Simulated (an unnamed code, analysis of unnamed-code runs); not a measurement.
# Si (Fd-3m):O_Si (A centre) (−1), local modes and isotope shifts

Which modes are local to O_Si (A centre) in Si (Fd-3m), and how do they shift with mass?

Main program and level: unnamed code; plane-wave PAW DFT, PBE; finite-displacement force constants among the atoms nearest to a defect, the others at rest.

**1. The starting structure**

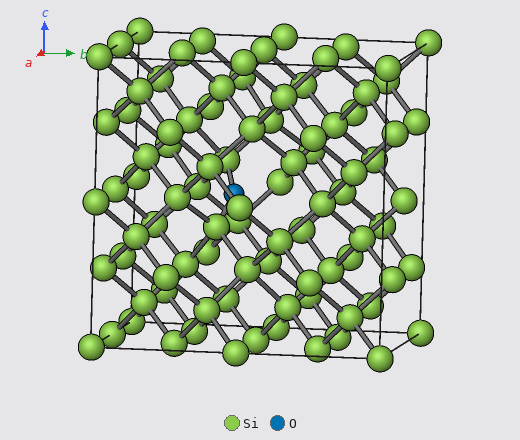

The cell as given, slightly off an axis (silicon green, oxygen blue). Bonds to atoms that aren't drawn are left out. Some periodic images of atoms are drawn too.

The cell holds 64 atoms: 63 Si and 1 O. Cell: a = 10.940 Å, b = 10.940 Å, c = 10.940 Å, α = 90.0°, β = 90.0°, γ = 90.0°. It derives from Si (space group Fd-3m). Nearest the centre at fractional (0.500, 0.500, 0.500): O57 at 0.96 Å, Si38 at 2.16 Å, Si16 at 2.19 Å, Si61 at 2.45 Å, Si23 at 2.46 Å, Si51 at 3.64 Å, Si27 at 3.67 Å, Si44 at 3.84 Å. The cell carries charge −1.

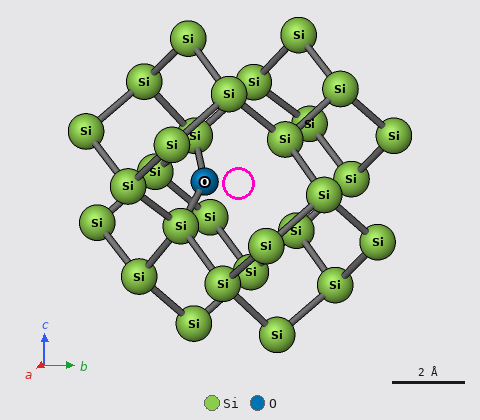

The atoms within 5 Å of the centre. A ring marks the centre wherever it is empty.

The cell's shortest repeat is 10.9 Å.

**2. Vibrational modes, charge −1, moment 1**

Forces under small displacements give the force constants. A mode that lives on the defect needs only the atoms around it, at up to six displacements each.

The 14 atoms nearest to the defect's starting centre are displaced in turn, the others stay at rest.

The choice cuts a shell of neighbours at 3.90 Å, so modes on the outermost atoms depend on the cut, which can also split degenerate modes.

phon.qm1_M1/input.yaml reads:

```yaml
crystal:
  lattice:
    - [10.93964194, 0.0, 0.0]
    - [0.0, 10.93964194, 0.0]
    - [0.0, 0.0, 10.93964194]
  atoms:
    - { symbol: Si, position: [-0.00157302938, 0.00231545933, 0.00045358544] }
    - { symbol: Si, position: [-0.0030014261, 0.25427323818, 0.25023317025] }
    - { symbol: Si, position: [0.24574894642, -0.00116325787, 0.24775676474] }
    - { symbol: Si, position: [0.24822359011, 0.25427166616, -0.00098602562] }
    - { symbol: Si, position: [0.12255070642, 0.12896820463, 0.12456967377] }
    - { symbol: Si, position: [0.12386900309, 0.37778467454, 0.37504089017] }
    - { symbol: Si, position: [0.37077654034, 0.12272299571, 0.3727911534] }
    - { symbol: Si, position: [0.3730268891, 0.37778720061, 0.12587792782] }
    - { symbol: Si, position: [-0.00153050549, 0.00487825816, 0.50047010066] }
    - { symbol: Si, position: [-0.00014818175, 0.25427325598, 0.75063939862] }
    - { symbol: Si, position: [0.24892821923, 0.00257731524, 0.74996989839] }
    - { symbol: Si, position: [0.24955172204, 0.25118672246, 0.4972829793] }
    - { symbol: Si, position: [0.12467168667, 0.12938605502, 0.62588852829] }
    - { symbol: Si, position: [0.12886814831, 0.38022476564, 0.8699986981] }
    - { symbol: Si, position: [0.37300953242, 0.12935378425, 0.87425563363] }
    - { symbol: Si, position: [0.39248371395, 0.36927501265, 0.60642182477] }
    - { symbol: Si, position: [-0.00154734436, 0.50246657619, 0.00046289716] }
    - { symbol: Si, position: [-0.00358217919, 0.75082636642, 0.25123011712] }
    - { symbol: Si, position: [0.24943532783, 0.50332911781, 0.25144841978] }
    - { symbol: Si, position: [0.2492016051, 0.75084037261, -0.00154358995] }
    - { symbol: Si, position: [0.12376280609, 0.62798979728, 0.12578989165] }
    - { symbol: Si, position: [0.12051379164, 0.87740021045, 0.37527005235] }
    - { symbol: Si, position: [0.37096174568, 0.63361357325, 0.37297470139] }
    - { symbol: Si, position: [0.37326935606, 0.87741717446, 0.12251951359] }
    - { symbol: Si, position: [-0.0015670268, 0.50206549621, 0.50044333415] }
    - { symbol: Si, position: [0.00041034432, 0.75081256295, 0.74965789074] }
    - { symbol: Si, position: [0.26196537506, 0.49881344213, 0.73690938698] }
    - { symbol: Si, position: [0.24813401972, 0.75422607846, 0.49862698429] }
    - { symbol: Si, position: [0.1268536551, 0.62622504473, 0.62372419065] }
    - { symbol: Si, position: [0.12377588322, 0.87727082199, 0.87506916554] }
    - { symbol: Si, position: [0.37513879561, 0.62621727006, 0.87203522188] }
    - { symbol: Si, position: [0.37368687717, 0.87724166463, 0.62515542909] }
    - { symbol: Si, position: [0.49845130042, 0.00487561965, 0.0004521283] }
    - { symbol: Si, position: [0.49525848868, 0.25116278031, 0.251539633] }
    - { symbol: Si, position: [0.7479639895, 0.00257439979, 0.25093734603] }
    - { symbol: Si, position: [0.74863361029, 0.25427650179, 0.00187093531] }
    - { symbol: Si, position: [0.6238716019, 0.12936980591, 0.12666630628] }
    - { symbol: Si, position: [0.60446610509, 0.36923115959, 0.39443628368] }
    - { symbol: Si, position: [0.87226194704, 0.12934030761, 0.37502657036] }
    - { symbol: Si, position: [0.86800021855, 0.38023384208, 0.13087289315] }
    - { symbol: Si, position: [0.49843790545, 0.00139741683, 0.50044040465] }
    - { symbol: Si, position: [0.50157483122, 0.25114336934, 0.74934081042] }
    - { symbol: Si, position: [0.751139574, -0.00117094258, 0.75314420214] }
    - { symbol: Si, position: [0.74735364974, 0.25112606791, 0.5035975461] }
    - { symbol: Si, position: [0.62610062419, 0.12271594794, 0.62811176618] }
    - { symbol: Si, position: [0.62380275029, 0.37776101844, 0.87500009781] }
    - { symbol: Si, position: [0.87431867379, 0.12896861459, 0.8763350964] }
    - { symbol: Si, position: [0.87299555383, 0.37776646224, 0.62581284002] }
    - { symbol: Si, position: [0.49843012846, 0.50206363541, 0.00044677036] }
    - { symbol: Si, position: [0.49660298336, 0.75423360231, 0.25013723687] }
    - { symbol: Si, position: [0.73491210225, 0.49880959704, 0.26396987358] }
    - { symbol: Si, position: [0.74763214339, 0.75080159769, 0.00244716391] }
    - { symbol: Si, position: [0.62170286467, 0.62621553221, 0.12889024048] }
    - { symbol: Si, position: [0.62315061197, 0.87723352798, 0.37569390121] }
    - { symbol: Si, position: [0.87000217785, 0.6262072429, 0.3771629929] }
    - { symbol: Si, position: [0.87305261481, 0.87726334554, 0.12579672599] }
    - { symbol: O, position: [0.49859974283, 0.41268959559, 0.50055044069] }
    - { symbol: Si, position: [0.50020268167, 0.75426467368, 0.75077304861] }
    - { symbol: Si, position: [0.74751528176, 0.50324815274, 0.74952433685] }
    - { symbol: Si, position: [0.7487787292, 0.7542778091, 0.50222700985] }
    - { symbol: Si, position: [0.62616845482, 0.63378822633, 0.62817733605] }
    - { symbol: Si, position: [0.62361593511, 0.87739840199, 0.87835985402] }
    - { symbol: Si, position: [0.8731259053, 0.62798191902, 0.87515070364] }
    - { symbol: Si, position: [0.87636364447, 0.87741735108, 0.62561894697] }
  host:
    repeats: [2, 2, 2]
    atoms:
      - { symbol: Si, position: [0.0, 0.0, 0.0] }
      - { symbol: Si, position: [0.0, 0.5, 0.5] }
      # ... 6 more atoms of the perfect host
total_charge: -1
basis:
  ecutwfc: 420
  xc_grid: 2
hamiltonian:
  xc: pbe
kpoints:
  mp_grid: { grid: [1, 1, 1] }
magnetization:
  spin_polarized: true
  initial_magnetization: 1
  spin_locking: { lock_magnetization: hard }
scf:
  occupations: { method: fermi_dirac, width: 0.01 }
  max_iter: 80
output: {}
checkpoint:
  read: "../qm1_M1.relax_smeared.run"
  write: "../phon.qm1_M1.run"
  compress: false
  write_wavefunctions: false
  write_every: 100000
phonons:
  supercell: [1, 1, 1]
  displaced_sites: [11, 15, 18, 22, 26, 33, 37, 41, 43, 50, 56, 58, 59, 60]
```

Command:

```sh
dft run input.yaml --threads 4 --pin off --max-ram 8478MiB --backend cpu --events-out ev --progress --plain --runs-dir out
```

Numbers of over 12 decimals in the logs are rounded to 6 here.

The log of the run:

```text
[... repeated set-up lines and file paths are left out, and long positions are rounded to six places ...]
Engine: dft, aarch64-unknown-linux-gnu
Pseudopotentials: kind: paw
Pseudopotential: Si, paw, valence charge 4, recommended cutoff 420 eV (normal), Si.paw
Pseudopotential: O, paw, valence charge 6, recommended cutoff 420 eV (normal), O.paw
Functional definition: PBE
  parameter kappa = 0.804
  parameter beta = 0.066725
  exchange = pbe_x(kappa = kappa, mu = beta*pi^2/3)
  correlation = pbe_c(beta = beta)
Crystal: 64 atoms, lattice volume = 1309.210 Å³
Basis set: ecut = 420 eV, 25677 PW (Γ), exchange–correlation on 150×150×150 points (8 copies of the dense FFT grid, shifted against one another)
Bands: 194, of which v1, the nominal top of the filled ones, is band 130 counted from 1 (129 counted from 0)
Symmetry: 1 space group operations
k-points: 1
Non-local potential: Si, projectors of the file, l = 0: 2, l = 1: 2, l = 2: 2
Non-local potential: O, projectors of the file, l = 0: 2, l = 1: 2, l = 2: 1
PAW form: soft (Blöchl's): semilocal exchange-correlation on the pseudo side does not see the compensation charge
PAW one-centre angular grid: Si, 110 points (default); XC on 64 Gauss nodes
PAW one-centre angular grid: O, 110 points (default); XC on 64 Gauss nodes
Initial density: read from a saved state, or passed on in memory by an earlier SCF of this step, an earlier step, the calling program or the single point that the run made first
Stability of the state it starts from, as read at its close in the collinear treatment: not read negative (Ritz values of 1 − χ₀K, real part plus size of imaginary part, from 1.0 to 1.3, by its mixing steps under no symmetry); [...]
Starting moments: Σ|m| = 1 μB on 64 of 64 sites; this step starts from the density that it was given
Initial wavefunctions: those read from a saved state, or passed on in memory by an earlier step or the calling program
Functional: x = pbe(κ = 0.804, μ = 0.219515), c = pbe(β = 0.066725)
iter 1 solved again at ethr=1.00e-12 eV; its pass at ethr=3.10e-3 eV (dr2=1.12e-9 eV) is discarded
SCF iter   1: F=—  HF=-40609.487871 eV  |F-HF|=—  |Δ(HF+E_count)|=         —  Δρ=1.34e-7 (↑1.34e-7 ↓1.23e-7)  dr2=1.09e-9  dr2_m=7.66e-11  M=1.000 μB ∫|m|=1.272 μB  β_m=0.30  ethr=1.00e-12  ⟨swp⟩=3.0  Hψ=1366  notcnv=0
preconditioner: auto → Resta (q_TF=auto, 2.083 Å⁻¹)  ε∞=5.4  [insulator: Δε(μ)=0.183 eV  Ē_g=7.805 eV  σ=0.010 eV  W_gap=1.00  n_scr=202 (ndim 8)  ℏωp=16.5 eV  f_vac=0.000  D(μ)=0.02/eV (n_scr^D=0)  ε∞_Penn≈5.4]
spin=Collinear: Resta preconditioning applied to the charge; magnetization (m = ρ↑ − ρ↓) channel mixes plain (no charge-response kernel on spin).
SCF iter   2: F=—  HF=-40609.487871 eV  |F-HF|=—  |Δ(HF+E_count)|=  2.84e-10  Δρ=1.10e-7 (↑1.10e-7 ↓9.49e-8)  dr2=5.63e-10  dr2_m=5.34e-11  M=1.000 μB ∫|m|=1.272 μB  β_m=0.65  ethr=1.00e-12  ⟨swp⟩=1.0  Hψ=388  notcnv=0
SCF iter   3: F=—  HF=-40609.487871 eV  |F-HF|=—  |Δ(HF+E_count)|=  6.33e-10  Δρ=3.65e-8 (↑3.65e-8 ↓3.53e-8)  dr2=6.33e-11  dr2_m=7.24e-12  M=1.000 μB ∫|m|=1.272 μB  β_m=0.75  ethr=1.00e-12  ⟨swp⟩=2.0  Hψ=527  notcnv=0
SCF iter   4: F=-40609.487871 eV  HF=-40609.487871 eV  |F-HF|=7.28e-12  |Δ(HF+E_count)|=  9.46e-11  Δρ=1.58e-8 (↑1.58e-8 ↓1.46e-8)  dr2=8.90e-12  dr2_m=6.65e-13  M=1.000 μB ∫|m|=1.272 μB  ethr=1.00e-12  ⟨swp⟩=5.0  Hψ=1098  notcnv=0
SCF 1 converged in 4 iterations: F = -40609.487871 eV  dr2 = 8.90e-12
[...]
SCF 2 converged in 9 iterations: F = -40609.487833 eV  dr2 = 7.21e-13
[...]
SCF 3 converged in 4 iterations: F = -40609.487832 eV  dr2 = 1.36e-12
[...]
SCF 4 converged in 9 iterations: F = -40609.487830 eV  dr2 = 2.68e-12
[...]
SCF 5 converged in 4 iterations: F = -40609.487836 eV  dr2 = 2.37e-12
[...]
SCF 84 converged in 9 iterations: F = -40609.487829 eV  dr2 = 2.15e-12
[...]
SCF 85 converged in 4 iterations: F = -40609.487832 eV  dr2 = 1.93e-12
SCF converged after 4 iterations
Stability checked in part: among states of this total moment the steps that led to this state did not find it unstable. No probe was made; neither looks for a lower state of another moment (fixed_total_moment; see scf.lower_state_search)
Magnetization: 1.0000 μB (130.0000 up, 129.0000 down)
Absolute magnetization: 1.2779 μB (∫|ρ↑−ρ↓|, with the PAW one-centre terms)
Spin contamination: 0.0114 ħ² per cell (⟨S²⟩ above its minimum at these occupations)
Per-site moments (μB) at R_I (Å): [(6.168758066130492e-5, 0.976739), (0.00123778, 0.975608), (0.00325059, 0.974276), [... 61 left out ...]
Free energy (F): -40609.487871 eV
Harris-Foulkes:  -40609.487871 eV  (|F-HF|=7.28e-12)
Internal energy: -40609.487850 eV  (E = F + TS)
E sigma→0 (E₀):  -40609.487860 eV
Entropy (-TS):   -0.000021 eV (-0.000 meV/atom)
Fermi energy:    6.576299 (↑ 6.578103, ↓ 6.301912) eV
--- Per-component energies (eV) ---
  E_band       = 224.852886
  E_kinetic    = 2725.466791
  E_local      = -2424.256240  (includes V_loc(G=0)·N_el)
  E_nonlocal   = 1675.922608
  E_hartree    = 739.945287
  E_xc         = -3549.835746
  E_vxc        = -3038.277815  (∫ρ·V_xc dr)
  E_paw        = -32465.311847  (= ΣΔE_a)
  E_vpaw       = -193.895814  (= ΣTr[D̂ρ^β])
  E_aug_tail   = 0.002846  (compensation charges beyond the density's cutoff)
  E_ewald      = -7311.421548
  E_smearing   = -0.000021  (= −TS)
  E_closure    = -0.000000  (closes the sum)
  E_deformation_potential = -12.184791  (in the stress; not in F)
  Σ components = -40609.487871   (vs F -40609.487871, Δ=0.00e0)
--- Forces (eV/Å), atoms counted from 1 ---
  atom   1  Si     0.00058868     0.00047920    -0.00057789
  atom   2  Si     0.00103287     0.00032375     0.00074744
  [... 13 atoms left out ...]
  atom  16  Si     0.00037184     0.00089558    -0.00041412
  [... 6 atoms left out ...]
  atom  23  Si    -0.00060089    -0.00207585    -0.00063870
  [... 3 atoms left out ...]
  atom  27  Si    -0.00043873     0.00195655     0.00135444
  [... 6 atoms left out ...]
  atom  34  Si     0.00087606    -0.00082487    -0.00070848
  [... 3 atoms left out ...]
  atom  38  Si    -0.00228502     0.00110163     0.00252729
  [... 5 atoms left out ...]
  atom  44  Si     0.00071799    -0.00093219    -0.00088657
  [... 6 atoms left out ...]
  atom  51  Si     0.00089240     0.00148896    -0.00066966
  [... 5 atoms left out ...]
  atom  57  O     -0.00088567     0.00074842    -0.00094210
  [... 1 atom left out ...]
  atom  59  Si    -0.00082112     0.00056605    -0.00036422
  [... 1 atom left out ...]
  atom  61  Si    -0.00177802    -0.00215649    -0.00221953
  [... 3 atoms left out ...]
  max |Σ_I F_I| component: 4.64e-7 eV/Å
--- Band table (eV) ---
  k-point 0 ↑: bands = ["-14.1068", "-5.8263", "-4.8698", "-4.8221", [... 186 left out ...] "10.6447", "10.6529", "10.6563", "10.6715"]
  k-point 0 ↓: bands = ["-14.1062", "-5.8151", "-4.8666", "-4.8091", [... 186 left out ...] "10.6569", "10.6644", "10.6653", "10.6783"]
--- Phonons: 84 displaced members + reference (amplitude 0.0025 Å, Σ member SCF iterations 530) ---
  symmetry images taken by strict's conditions (phonons.symmetry_images: auto; settled by no image being taken that strict refuses)
  force constants formed among 14 of 64 sites (Si 11, Si 15, Si 18, Si 22, Si 26, Si 33, Si 37, Si 41, Si 43, Si 50, O 56, Si 58, Si 59, Si 60); the other 50 at rest. The modes move the named sites alone.
  the frequencies, the zero-point energy and the sums are of the block with the acoustic sum rule laid on its rows. Row sums over every site: 3.4e-4 eV/Å² at the most
  transpose residual: 1.2e-4 eV/Å²
  largest component of a force at the reference: 2.5e-3 eV/Å on a named site, 2.1e-3 eV/Å on a site at rest
  frequencies among the named sites at Γ of the cell (cm⁻¹): 114.43 123.25 141.38 148.96 167.05 185.01 207.01 209.83 221.19 228.79 246.00 279.08 302.80 311.03 334.69 335.33 335.90 337.87 338.77 343.43 344.12 344.58 347.09 353.34 353.53 356.34 356.97 358.69 [...]
  unstable modes among the named sites: 0
  frequencies as built, with no sum rule (cm⁻¹): 114.43 123.25 141.38 148.96 167.05 185.01 207.01 209.83 221.19 228.79 246.00 279.08 302.80 311.03 334.69 335.34 335.90 337.87 338.77 343.43 344.12 344.58 347.09 353.34 353.53 356.34 356.97 358.69 359.72 363.39 [...]
  zero-point energy: 0.865511 eV/cell   skipped modes (ω ≤ 0): 0
  not written: the harmonic force-constant file, the file of eigenvectors (these modes' are written with the force constants), the density of states and the dispersion, which are of every site
```

Elapsed: 16 min, on 4 threads of Arm Neoverse V2, shared host; peak memory 1.9 GiB.

Frequencies (cm⁻¹): 114, 123, 141, 149, 167, 185, 207, 210, 221, 229, 246, 279, 303, 311, 335, 335, 336, 338, 339, 343, 344, 345, 347, 353, 354, 356, 357, 359, 360, 363, 368, 368, 371, 417, 428, 429, 430, 456, 474, 478, 508, 786.

The highest modes, neighbours within 0.3 cm⁻¹ together, with the atoms that hold the largest share of the mass-weighted motion:

| mode (cm⁻¹) | modes | mostly on | share |
| --- | --- | --- | --- |
| 786 | 1 | O57 | 0.77 |
| 508 | 1 | 2 Si atoms | 0.85 |
| 478 | 1 | 6 Si atoms | 0.99 |
| 474 | 1 | 6 Si atoms | 0.99 |
| 456 | 1 | 3 Si atoms | 0.99 |
| 430 | 1 | 10 Si atoms | 1.00 |
| 429 | 1 | 5 Si atoms | 0.94 |
| 428 | 1 | 10 Si atoms | 0.98 |
| 417 | 1 | 3 Si atoms | 0.94 |
| 371 | 1 | 2 Si atoms | 0.91 |
| 368 | 2 | 6 Si atoms | 0.88 |

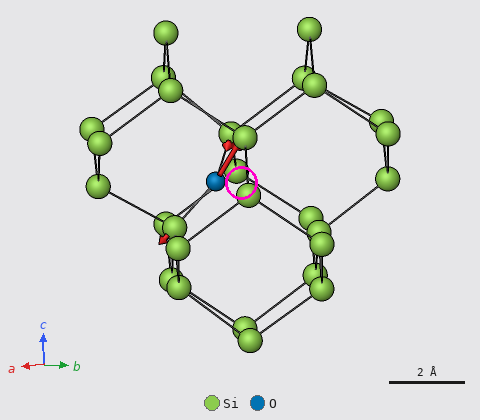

Displacements in the mode at 786 cm⁻¹; arrows are exaggerated. A ring marks the centre wherever it is empty.

The same force constants with one atom's mass changed (harmonic; one of equivalent atoms and modes; a selection: the three modes with most weight on each atom were tried, and rows pass where the shift fits the atom's share).

| atom | mass (u) | new mass (u) | mode (cm⁻¹) | with the new mass (cm⁻¹) | old over new |
| --- | --- | --- | --- | --- | --- |
| O57 | 15.999 | 17.999 | 786 | 751 | 1.046 |
| O57 | 15.999 | 17.999 | 167 | 164 | 1.020 |
| O57 | 15.999 | 17.999 | 141 | 138 | 1.028 |
| Si38 | 28.085 | 29.974 | 508 | 501 | 1.014 |
| Si38 | 28.085 | 29.974 | 149 | 147 | 1.011 |

**3. Results**

| Item | Value |
| --- | --- |
| atoms displaced | 14 |
| highest modes | 786, 508, 478, 474 cm⁻¹ |
| highest mode lies on | O57, share 0.77 |

What this shows: The highest mode among the displaced atoms lies at 786 cm⁻¹, with a share of 0.77 on O57. More than 3 % above the host's highest zone-centre mode (503 cm⁻¹, from a linear-response run of the host's unit cell, which may be at another functional or a lower cutoff, so it is good to some per cent) lie 786 cm⁻¹ (O57). A mode above the host's spectrum can't spread into the crystal, and holding atoms can only lower the highest mode, so that one is local unless the host has higher modes off the zone centre. In the relaxed cell the nearest neighbours of O57 are Si16 at 1.71 Å, Si38 at 1.71 Å and Si23 at 3.12 Å. Limits: harmonic modes at zero temperature, the far atoms held, one cell of 64 atoms sampled at the zone centre, and PBE's own bond lengths, which move frequencies by a few per cent.

[Logs are printed without paths, hosts, clocks, repeated set-up lines and the standing remarks that a program may print on its own settings, such as how far it seeks lower states.]

[Hosts, paths, dates, database ids (printed as entryN), source tags and the programs' standing remarks are cut or masked in the printed files.]

[For some hosts the program warned that the k-mesh of the response run may be too coarse for force constants and the static dielectric constant; such warnings are not shown here.]
